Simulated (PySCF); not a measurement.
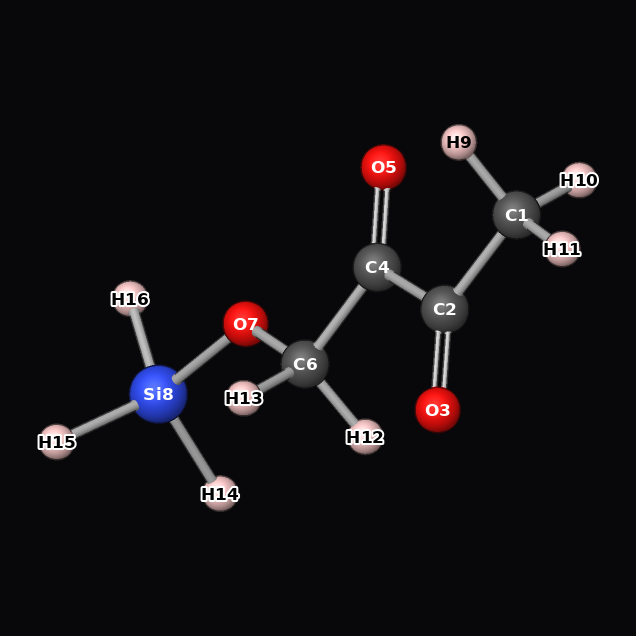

The questions are on ESP-fitted charges. The computed structure is the end point of a GFN2-xTB optimisation. No frequency run is at hand to confirm it as a minimum. Level of theory: PBE0/pcSseg-1, gas phase (PySCF 2.14.0).

Give the ESP-fitted charges atom by atom.

| atom | value (e) |
| --- | --- |
| C1 | −0.56 |
| C2 | 0.56 |
| O3 | −0.49 |
| C4 | 0.39 |
| O5 | −0.43 |
| C6 | 0.13 |
| O7 | −0.44 |
| Si8 | 0.60 |
| H9 | 0.16 |
| H10 | 0.16 |
| H11 | 0.17 |
| H12 | 0.05 |
| H13 | 0.05 |
| H14 | −0.13 |
| H15 | −0.13 |
| H16 | −0.10 |

The geometry is semi-empirical. Around Si such bond lengths and angles can be off by a tenth of an ångström or more and by several degrees, and values that hang on the shape move with them.

Timing: the PBE0/pcSseg-1 NMR shielding run behind this (16 atoms in its input) took 57 s of wall time on one thread of Arm Neoverse N1, with a peak memory of 0.82 GiB. The host was shared, so the time is rough.
